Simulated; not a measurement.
# Magnetic state of 1 ML Cr on W(110), 1 substrate layers from several starts, part 2 of 2

Wanted: the moments of 1 ML Cr on W(110), 1 substrate layers and the energy of each order that was tried.

Plane-wave spin-polarised DFT; first run at PBE; each input names its own settings.

So far. Step 4 (Order 1, typed as ferro +): The run ends non-magnetic by the rule used here (no moment over 0.15 μB; the largest is 0.000).

### Step 5. Run 2 (antiferro q=(1/2,1/2,0) +−)

Level of this step: PBE; plane-wave spin-polarised DFT, collinear, PAW, self-consistent single point; PAW set soft_1.

Wavevectors q are in fractions of the reciprocal vectors of the first cell as typed.

Now an order with opposed moments, at the same cutoff and smearing.

This order needs a doubled cell of 4 atoms.

Input file input.yaml:

```yaml
crystal:
  lattice:
    - [3.16469, -4.475548, 0.0]
    - [3.16469, 0.0, 0.0]
    - [0.0, 0.0, 16.126157]
  atoms:
    - { symbol: W, position: [0.0, 0.0, 0.44409572] }
    - { symbol: W, position: [0.5, 0.0, 0.44409572] }
    - { symbol: Cr, position: [0.0, 0.5, 0.55590428], spin: 2.5 }
    - { symbol: Cr, position: [0.5, 0.5, 0.55590428], spin: -2.5 }
magnetization:
  spin_polarized: true
kpoints:
  mp_grid: { grid: [7, 14, 1] }
hamiltonian:
  xc: pbe
  pseudopotentials: { kind: paw, paw: { folder: soft_1 } }
scf:
  occupations: { method: fermi_dirac, width: 0.15 }
checkpoint:
  write: ground.run
  compress: false
  write_wavefunctions: false
  write_every: 100000
```

Run with:

```bash
dft run input.yaml --threads 4 --pin off --max-ram 8192MiB --backend cpu --events-out ev --progress --plain --runs-dir out
```

Numbers of over 12 decimals in the logs are rounded to 6 here.

What it wrote:

```text
[...]
Crystal: 4 atoms, lattice volume = 228.406 Å³
Basis set: ecut = 420 eV, 4485 PW (Γ)
Bands: 38, of which v1, the nominal top of the filled ones, is band 28 counted from 1 (27 counted from 0)
Symmetry: 4 space group operations
[...]
k-points: 32 of 98
[...]
Starting moments: Σ|m| = 5 μB on 2 of 4 sites
Starting magnetic order: antiferromagnet; a translation exchanges its spin sublattices: spin-degenerate at every k-point
[...]
SCF iter   1: F=—  HF=-27527.480153 eV  |F-HF|=—  |Δ(HF+E_count)|=         —  Δρ=5.43e-2 (↑5.43e-2 ↓5.43e-2)  dr2=3.74e1  dr2_m=1.97e0  M=0.000 μB ∫|m|=2.760 μB  β_m=0.30  ethr=3.10e-3  ⟨swp⟩=8.6  Hψ=5835  notcnv=0
[...]
SCF iter  13: F=-27521.925963 eV  HF=-27521.925963 eV  |F-HF|=9.17e-10  |Δ(HF+E_count)|=   2.42e-7  Δρ=4.96e-7 (↑4.96e-7 ↓4.96e-7)  dr2=1.47e-9  dr2_m=2.33e-10  M=0.000 μB ∫|m|=3.612 μB  ethr=2.62e-11  ⟨swp⟩=1.0  Hψ=3694  notcnv=0
SCF 1 converged in 13 iterations: F = -27521.925963 eV  dr2 = 1.47e-9
[...]
SCF converged after 13 iterations
Magnetization: 0.0000 μB (28.0000 up, 28.0000 down)
Absolute magnetization: 3.6125 μB (∫|ρ↑−ρ↓|, with the PAW one-centre terms)
[...]
Per-site moments (μB) at R_I (Å): [(-0.213844, 0.989551), (0.213844, 0.989551), (1.307811, 0.989551), (-1.307811, 0.989551)]
Free energy (F): -27521.925963 eV
[...]
Internal energy: -27521.589016 eV  (E = F + TS)
E sigma→0 (E₀):  -27521.757489 eV
Entropy (-TS):   -0.336947 eV (-84.237 meV/atom)
Fermi energy:    1.825339 eV
[...]
```

The job ended after 12 s (4 threads of Arm Neoverse V1, shared host; peak memory 0.72 GiB).

Site moment by atom:

```
atom  site moment (μB)
  W1             -0.21
  W2              0.21
 Cr3              1.31
 Cr4             -1.31
```

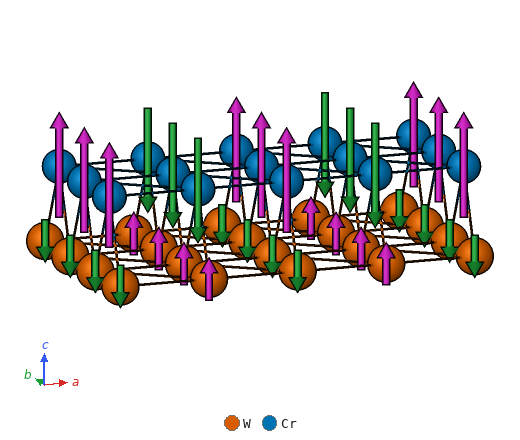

Site moment as arrows, the longest 1.31 μB. Up and down stand for the sign. Arrows give size and sign along the axis of quantisation, drawn up and down the page. Each arrow also spans its atom, so small moments look longer than they are. The two directions have two colours. 2×3×1 cells are drawn. Some periodic images of atoms are drawn too.

The run ends antiferromagnetic, with moments up to 1.31 μB, 13.2 meV an atom below the first run in free energy.

### Step 6. Run 3 (antiferro q=(0,1/2,0) +−)

The density is converged from the given moments; the state reached depends on that start.

This order needs a doubled cell of 4 atoms.

This run holds the same structure in another cell (a 5.481 → 2.741 Å, b 3.165 → 5.481 Å, γ 54.7 → 109.5°).

input.yaml, the sections that differ from step 5:

```yaml
crystal:
  lattice:
    - [1.582345, -2.237774, 0.0]
    - [3.16469, 4.475548, 0.0]
    - [0.0, 0.0, 16.126157]
  atoms:
    - { symbol: W, position: [0.0, 0.0, 0.44409572] }
    - { symbol: W, position: [0.0, 0.5, 0.44409572] }
    - { symbol: Cr, position: [0.5, 0.25, 0.55590428], spin: 2.5 }
    - { symbol: Cr, position: [0.5, 0.75, 0.55590428], spin: -2.5 }
kpoints:
  mp_grid: { grid: [14, 7, 1] }
# magnetization, hamiltonian, scf, checkpoint: as in step 5
```

What it wrote:

```text
[...]
Crystal: 4 atoms, lattice volume = 228.406 Å³
Basis set: ecut = 420 eV, 4513 PW (Γ)
Bands: 38, of which v1, the nominal top of the filled ones, is band 28 counted from 1 (27 counted from 0)
Symmetry: 2 space group operations
[...]
k-points: 50 of 98
[...]
Starting moments: Σ|m| = 5 μB on 2 of 4 sites
[...]
k-point 0 ↑: bands = [... 24 lower, 1.0141, 1.2255, 1.2994, 1.4759, 1.6462, 2.5950, 2.6179, 2.6294, ... 6 higher]
  k-point 1 ↑: bands = [... 24 lower, 1.1589, 1.2651, 1.2855, 1.3606, 1.3690, 2.5004, 2.6553, 2.6817, ... 6 higher]
  k-point 2 ↑: bands = [... 24 lower, 0.7219, 0.9495, 1.0014, 1.6122, 1.6763, 2.2519, 2.6113, 2.7672, ... 6 higher]
  k-point 49 ↓: bands = [... 24 lower, 0.4965, 0.9851, 1.3945, 1.8573, 2.4056, 2.5275, 3.1800, 3.1875, ... 6 higher]
[key lines of the parts left out:]
SCF converged after 17 iterations
Magnetization: 0.0000 μB (28.0000 up, 28.0000 down)
Free energy (F): -27521.873285 eV
Fermi energy:    1.808486 eV
```

Run time: 2.2 min. Hardware: 4 threads; peak memory 1.1 GiB; 8.6 min of CPU time.

The site moment vanishes on all atoms.

The run ends non-magnetic by the rule used here (no moment over 0.15 μB; the largest is 0.000).

### Step 7. Ranking

Lowest of the starts tried; no proof of the ground state; «order kept» is no where a typed moment turned over or fell under 0.15 μB. Ranking, by row:

```
               typed order        final state  order kept  energy over the lowest (meV an atom)  energy (meV a magnetic atom)  largest moment (μB)  net moment (μB a cell)  atoms
antiferro q=(1/2,1/2,0) +-  antiferromagnetic         yes                                     0                             0                1.308                       0      4
  antiferro q=(0,1/2,0) +-       non-magnetic          no                                 13.17                         26.34                    0                       0      4
                   ferro +       non-magnetic          no                                 13.17                         26.34                    0                       0      2
```

### Step 8. Outcome

| Property | Result |
| --- | --- |
| lowest state found | antiferromagnetic (typed antiferro q=(1/2,1/2,0) +−) |
| largest site moment in that state | 1.31 μB |
| net moment a cell in that state | 0 μB |
| next state | non-magnetic, 26.3 meV a magnetic atom higher |

In words: Of the runs that finished, the antiferromagnetic state from the start «antiferro q=(1/2,1/2,0) +−» lies lowest, with moments up to 1.31 μB, 26 meV a magnetic atom below the next, a non-magnetic state. That difference is the free energy gained by forming the moments at this smearing; at zero width it is larger. 2 of 3 starts lost or turned typed moments, so their energies belong to the state reached, not the one typed. These are free energies at a smearing of 0.15 eV; extrapolated to zero width the step to the next state is 34.5 meV a magnetic atom.

Caveats: Only free energies at a smearing of 0.15 eV are compared; with states at the Fermi level the differences shift at zero width. Only 2 distinct collinear end states were compared; further patterns, canted and longer-period orders are not in the ranking.

[Logs and program files are shortened in this print: banners, set-up blocks, solver, clock and traceback lines can be left out without a mark of their own.]

[Logs are printed without paths, hosts, clocks, repeated set-up lines and the standing remarks that a program may print on its own settings, such as how far it seeks lower states.]

[Hosts, paths, dates, database ids (printed as entryN), source tags and the programs' standing remarks are cut or masked in the printed files.]

[Where a cell is said to come from a database of computed structures, the database is the Materials Project.]
